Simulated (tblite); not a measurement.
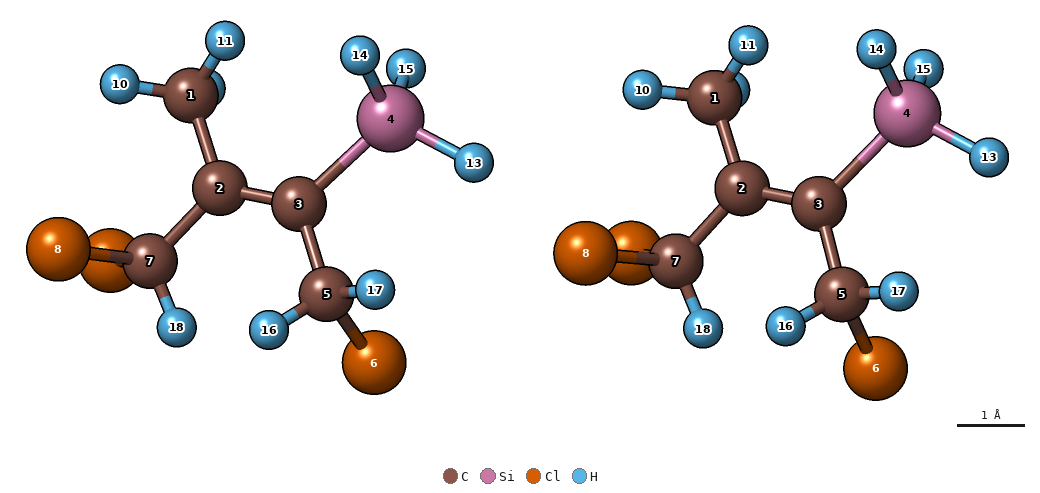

Two geometries of C5H9Cl3Si, drawn at one scale. One is the start of a relaxation, the other its converged end. The picture is a ball-and-stick view, seen at a tilt.

All numbers below come from GFN2-xTB geometry optimisation, gas phase in tblite 0.8.0. 

> Which geometry has the lower energy?

The right one is the relaxed one. The largest move after the best rigid fit is that of a Cl atom, 0.29 Å. By element the largest moves are Cl 0.29 Å, H 0.13 Å, Si 0.09 Å, C 0.09 Å. Some distances before and after: C–C 1.531 → 1.499 Å, H–Si 1.492 → 1.465 Å, C–H 1.099 → 1.086 Å, H–Si 1.474 → 1.462 Å. Bond angles that change, for instance: Si–C–C 110.4° → 116.3°, H–C–H 105.4° → 109.1°, C–C–Si 125.3° → 121.9°. The energy falls by 3.71 kcal/mol in 60 geometry steps.

Cost: the GFN2-xTB geometry optimisation behind this (18 atoms in its input) took 1.2 s of wall time on one thread of Arm Neoverse N1, with a peak memory of 0.18 GiB. The host was shared with other jobs.
